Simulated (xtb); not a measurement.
**Single-point calculation, with input and output: CH6GeNO**

- system: CH6GeNO, multiplicity 2, SMILES C[O][GeH][NH2]
- method: GFN1-xTB (xtb 6.7.1)

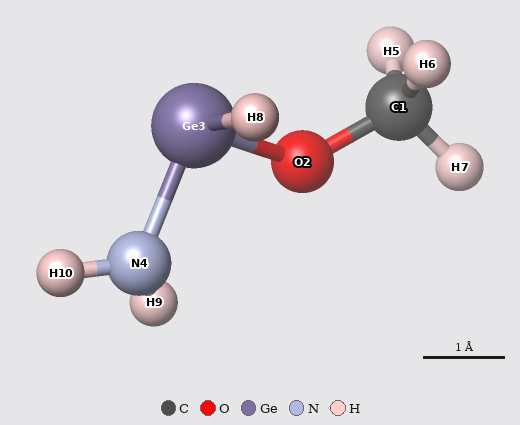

*The structure (ball-and-stick view, seen at a tilt; atoms are numbered from 1 in the order of the input). Sticks mark near contacts.*

**Input file (geo.gen)**
```
10 C
 C O Ge N H
   1  1     -1.66357000      0.14062200     -0.87367100
   2  2     -0.31928000      0.37997200     -0.57995100
   3  3      0.89739000     -0.75719800      0.13738900
   4  4      2.02092000      0.57849200      0.75064900
   5  5     -1.78163000     -0.21500800     -1.90209100
   6  5     -2.11487000     -0.58652800     -0.19256100
   7  5     -2.19852000      1.08890200     -0.77177100
   8  5      0.18164000     -1.19729800      1.53738900
   9  5      1.95253000      1.31161000      0.30667000
  10  5      2.99986000      0.36986200      0.88548900
```

**File xcontrol**
```
$chrg 0
$spin 1
$end
```

Run on 1 thread of Arm Neoverse V1, 24 GiB of memory available, shared host.

Run as:
```bash
xtb --gfn 1 -I xcontrol -P 1 -- geo.gen > xtb.out 2> xtb.err
```

**What the program printed**
```
* xtb version 6.7.1
   ID    Z sym.   atoms
    1    6 C      1
    2    8 O      2
    3   32 Ge     3
    4    7 N      4
    5    1 H      5-10

           -------------------------------------------------
          |                Calculation Setup                |
           -------------------------------------------------

          program call               : xtb --gfn 1 -I xcontrol -P 1 -- geo.gen
          coordinate file            : geo.gen
          omp threads                :                     1

           -------------------------------------------------
          |                 G F N 1 - x T B                 |
           -------------------------------------------------

      * Hamiltonian:
        H0-scaling (s, p, d)           1.850000    2.250000    2.000000
        zeta-weighting                 0.000000
      * Dispersion:
        s8                             2.400000
        a1                             0.630000
        a2                             5.000000
        s9                             0.000000
      * Repulsion:
        kExp                           1.500000
        rExp                           1.000000
      * Coulomb:
        alpha                          2.000000
        third order                    atomic
        anisotropic                    false
      * Halogen bond correction:
        rad-scale                      1.300000
        damping                        0.440000

          ...................................................
          :                      SETUP                      :
          :.................................................:
          :  # basis functions                  34          :
          :  # atomic orbitals                  33          :
          :  # shells                           21          :
          :  # electrons                        25          :
          :  # halogen bonds                     0          :
          :  max. iterations                   250          :
          :  Hamiltonian                  GFN1-xTB          :
          :  restarted?                      false          :
          :  GBSA solvation                  false          :
          :  PC potential                    false          :
          :  electronic temp.          300.0000000     K    :
          :  accuracy                    1.0000000          :
          :  -> integral cutoff          0.2500000E+02      :
          :  -> integral neglect         0.1000000E-07      :
          :  -> SCF convergence          0.1000000E-05 Eh   :
          :  -> wf. convergence          0.2000000E-04 e    :
          :  Broyden damping             0.4000000          :
          :  net charge                          0          :
          :  unpaired electrons                  1          :
          ...................................................

 iter      E             dE          RMSdq      gap      omega  full diag
   1    -14.9074403 -0.149074E+02  0.597E+00    4.31       0.0  T
   2    -14.9602644 -0.528241E-01  0.422E+00    5.05       1.0  T
   3    -14.9622573 -0.199292E-02  0.228E+00    4.14       1.0  T
   4    -14.9762496 -0.139923E-01  0.121E+00    5.00       1.0  T
   5    -15.0042496 -0.280000E-01  0.114E-01    4.64       1.0  T
   6    -15.0043590 -0.109425E-03  0.363E-02    4.66       1.0  T
   7    -15.0043645 -0.550082E-05  0.138E-02    4.66       2.3  T
   8    -15.0043657 -0.113290E-05  0.421E-03    4.65       7.5  T
   9    -15.0043658 -0.812176E-07  0.838E-04    4.65      37.7  T
  10    -15.0043658 -0.592535E-08  0.265E-04    4.65     119.5  T
  11    -15.0043658 -0.781112E-09  0.111E-04    4.65     285.7  T
  12    -15.0043658 -0.705711E-10  0.428E-06    4.65    7382.1  T

   *** convergence criteria satisfied after 12 iterations ***

         #    Occupation            Energy/Eh            Energy/eV
      -------------------------------------------------------------
         1        2.0000           -0.7444173             -20.2566
       ...           ...                  ...                  ...
         7        2.0000           -0.5426187             -14.7654
         8        2.0000           -0.5257646             -14.3068
         9        2.0000           -0.4657692             -12.6742
        10        2.0000           -0.4517387             -12.2924
        11        2.0000           -0.4400896             -11.9754
        12        2.0000           -0.4241552             -11.5419
        13        1.0000           -0.3552683              -9.6673 (HOMO)
        14                         -0.1842171              -5.0128 (LUMO)
        15                         -0.1638193              -4.4577
        16                         -0.1465697              -3.9884
        17                         -0.1420149              -3.8644
        18                         -0.1365151              -3.7148
       ...                                ...                  ...
        33                          1.0372003              28.2237
      -------------------------------------------------------------
                  HL-Gap            0.1710512 Eh            4.6545 eV
             Fermi-level           -0.3297273 Eh           -8.9723 eV

 SCC (total)                   0 d,  0 h,  0 min,  0.009 sec
 SCC setup                      ...        0 min,  0.000 sec (  0.916%)
 Dispersion                     ...        0 min,  0.000 sec (  0.418%)
 classical contributions        ...        0 min,  0.000 sec (  0.101%)
 integral evaluation            ...        0 min,  0.002 sec ( 18.435%)
 iterations                     ...        0 min,  0.004 sec ( 46.591%)
 molecular gradient             ...        0 min,  0.003 sec ( 31.384%)
 printout                       ...        0 min,  0.000 sec (  1.906%)

         :::::::::::::::::::::::::::::::::::::::::::::::::::::
         ::                     SUMMARY                     ::
         :::::::::::::::::::::::::::::::::::::::::::::::::::::
         :: total energy             -14.852796484148 Eh    ::
         :: gradient norm              0.308529717811 Eh/a0 ::
         :: HOMO-LUMO gap              4.654539850509 eV    ::
         ::.................................................::
         :: SCC energy               -15.004365758112 Eh    ::
         :: -> electrostatic           0.069254070184 Eh    ::
         :: repulsion energy           0.154201169011 Eh    ::
         :: dispersion energy         -0.002631895047 Eh    ::
         :: halogen bond corr.         0.000000000000 Eh    ::
         :: add. restraining           0.000000000000 Eh    ::
         :: total charge               0.000000000000 e     ::
         :::::::::::::::::::::::::::::::::::::::::::::::::::::

           -------------------------------------------------
          |                Property Printout                |
           -------------------------------------------------

    * Orbital Energies and Occupations

         #    Occupation            Energy/Eh            Energy/eV
      -------------------------------------------------------------
         1        2.0000           -0.7444173             -20.2566
         2        2.0000           -0.7393560             -20.1189
         3        2.0000           -0.6413661             -17.4525
         4        2.0000           -0.5960336             -16.2189
         5        2.0000           -0.5553499             -15.1118
         6        2.0000           -0.5518244             -15.0159
         7        2.0000           -0.5426187             -14.7654
         8        2.0000           -0.5257646             -14.3068
         9        2.0000           -0.4657692             -12.6742
        10        2.0000           -0.4517387             -12.2924
        11        2.0000           -0.4400896             -11.9754
        12        2.0000           -0.4241552             -11.5419
        13        1.0000           -0.3552683              -9.6673 (HOMO)
        14                         -0.1842171              -5.0128 (LUMO)
        15                         -0.1638193              -4.4577
        16                         -0.1465697              -3.9884
        17                         -0.1420149              -3.8644
        18                         -0.1365151              -3.7148
        19                         -0.1123205              -3.0564
        20                         -0.0814949              -2.2176
        21                         -0.0461640              -1.2562
        22                         -0.0411890              -1.1208
        23                         -0.0215341              -0.5860
        24                          0.0201706               0.5489
       ...                                ...                  ...
        33                          1.0372003              28.2237
      -------------------------------------------------------------
                  HL-Gap            0.1710512 Eh            4.6545 eV
             Fermi-level           -0.3297273 Eh           -8.9723 eV

  Mulliken/CM5 charges         n(s)   n(p)   n(d)
     1      0.18574  0.06775   0.967  2.847  0.000
     2     -0.49821 -0.58533   1.703  4.796  0.000
     3      0.39647  0.41894   1.513  1.758  0.332
     4     -0.48575 -0.99964   1.485  4.001  0.000
     5      0.00807  0.06691   0.992  0.000  0.000
     6      0.00754  0.06693   0.992  0.000  0.000
     7      0.02160  0.08147   0.978  0.000  0.000
     8     -0.05739 -0.00551   1.057  0.000  0.000
     9      0.23079  0.50811   0.769  0.000  0.000
    10      0.19114  0.38037   0.809  0.000  0.000

Wiberg/Mayer (AO) data.
largest (>0.10) Wiberg bond orders for each atom

 ---------------------------------------------------------------------------
     #   Z sym  total        # sym  WBO       # sym  WBO       # sym  WBO
 ---------------------------------------------------------------------------
     1   6      3.933 --     6      0.982     5      0.982     7      0.977
                             2      0.964
     2   8      2.153 --     3      1.048     1      0.964
     3  32      3.188 --     4      1.185     2      1.048     8      0.888
     4   7      3.184 --     3      1.185    10      0.945     9      0.935
     5   1      1.018 --     1      0.982
     6   1      1.011 --     1      0.982
     7   1      1.020 --     1      0.977
     8   1      0.991 --     3      0.888
     9   1      0.954 --     4      0.935
    10   1      0.970 --     4      0.945
 ---------------------------------------------------------------------------

Topologies differ in total number of bonds
Writing topology from bond orders to xtbtopo.mol

 dipole moment from electron density (au)
     X       Y       Z
   0.3640  -0.1596  -0.4533  total (Debye):    1.532

           -------------------------------------------------
          | TOTAL ENERGY              -14.852796484148 Eh   |
          | GRADIENT NORM               0.308529717811 Eh/α |
          | HOMO-LUMO GAP               4.654539850509 eV   |
           -------------------------------------------------

------------------------------------------------------------------------
------------------------------------------------------------------------
 total:
 *  cpu-time:     0 d,  0 h,  0 min,  0.015 sec
 * ratio c/w:     0.981 speedup
 SCF:
 *  cpu-time:     0 d,  0 h,  0 min,  0.009 sec
 * ratio c/w:     0.972 speedup
```

**Standard error**
```
normal termination of xtb
```

**Summary**

- outcome: converged
- electrons treated: 25
- total energy: −14.852796 hartree
- dispersion energy: −0.002632 hartree
- basis functions: 34
- dipole moment: 1.53 D
- peak memory: 0.083 GiB
